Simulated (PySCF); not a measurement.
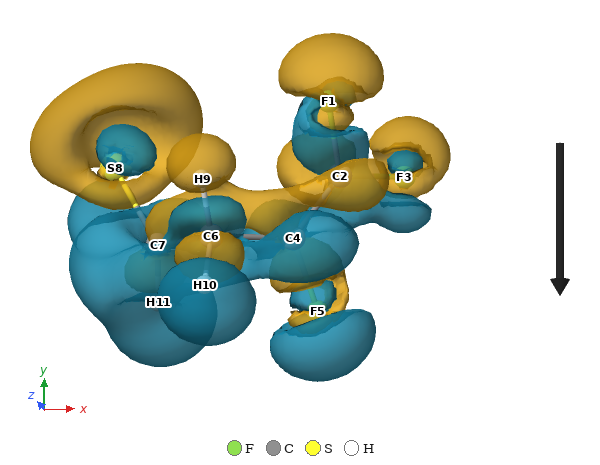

*C$_{4}$H$_{3}$F$_{3}$S, charge −1, doublet, SMILES `FC(F)=C(F)C[CH][S-]`. Change of the electron density in a uniform field of 0.10 V/Å along −y (arrow), surfaces at ±0.0006 e/Å³ (yellow: gain, teal: loss).*

PySCF calculation, B3LYP/6-31+G*, gas phase; geometry: GFN2-xTB. No frequency check shows the geometry to be a minimum. For an anion such functionals hold the outermost electrons too loosely, so the response is rough. The basis has diffuse s and p functions alone, which still leaves polarisabilities too small, most of all across bonds. The stability of the open-shell solution wasn't checked. GFN2-xTB bond lengths at metals and heavier atoms can be off by up to 0.1 Å and shapes distorted, which carries into these values. GFN2-xTB doesn't know the spin state, so this open-shell geometry is rough.

The calculation's input:

```python
import numpy as np
from pyscf import gto, scf, dft
from pyscf.scf import atom_ks, atom_hf
from scipy.linalg import block_diag

def solve(mol, dm0=None, hcore=None):
    mf = (dft.UKS if mol.spin else dft.RKS)(mol, xc='b3lyp')
    mf.grids.level = 3
    mf = mf.density_fit(auxbasis='def2-universal-jkfit')
    mf.conv_tol, mf.max_cycle = 1e-8, 80
    if hcore is not None:
        mf.get_hcore = lambda *args: hcore
    mf.kernel(dm0)
    if not mf.converged:
        mf = mf.newton().run(mf.mo_coeff, mf.mo_occ, max_cycle=30)
    assert mf.converged, 'SCF not converged'
    return mf

mol = gto.M(atom='''
F      1.34207     1.56399     0.73947
C      1.43799     0.40412     0.05801
F      2.40934     0.50985    -0.88309
C      0.68099    -0.67997     0.30905
F      1.01272    -1.82775    -0.36307
C     -0.59984    -0.73738     1.07367
C     -1.65189    -0.70841     0.01481
S     -2.44000     0.70044    -0.43327
H     -0.67934     0.13732     1.71886
H     -0.63643    -1.65606     1.67383
H     -1.72489    -1.57323    -0.63321
''', basis='6-31+g*', charge=-1, spin=1, verbose=4)
field = np.array([-0.0, -0.002, -0.0])  # atomic units
mol.set_common_orig(mol.atom_charges() @ mol.atom_coords() / mol.atom_charges().sum())
mf = solve(mol)
out = dict(dm0=mf.make_rdm1(), d0=mf.dip_moment(unit='AU'), e0=mf.e_tot)
for name, sign in (('p', 1), ('m', -1)):
    h = mf.get_hcore() + sign * np.einsum('x,xij->ij', field, mol.intor('int1e_r'))
    mi = solve(mol, mf.make_rdm1(), h)
    out.update({'dm' + name: mi.make_rdm1(), 'd' + name: mi.dip_moment(unit='AU'), 'e' + name: mi.e_tot})
# spherically averaged free atoms, for the promolecule
atm = atom_ks.get_atm_nrks(mol, xc='b3lyp')
pro = block_diag(*[(atm[a[0]][2] * atm[a[0]][3]) @ atm[a[0]][2].T for a in mol._atom])
np.savez('result.npz', pro=pro, **out)
```

Run with:

```sh
OMP_NUM_THREADS=1 python input.py
```

The run took 2.3 min on 1 thread of AMD EPYC (Zen 3) (shared host), peak memory 0.79 GiB.

Partitions, critical points and surface values were worked out afterwards from this run's density.

What dipole is induced, and what polarisability does it imply?

Answer. The induced dipole is 0.49 D (along the field); α along this axis, from the fields in both directions, is 97 bohr³ (14.3 Å³).

Which atoms gain and lose the most charge?

Answer. Electrons gather most on S8 (Hirshfeld charge changes by −0.013 e) and leave F5 most (+0.005 e); 0.040 electrons are displaced in all.
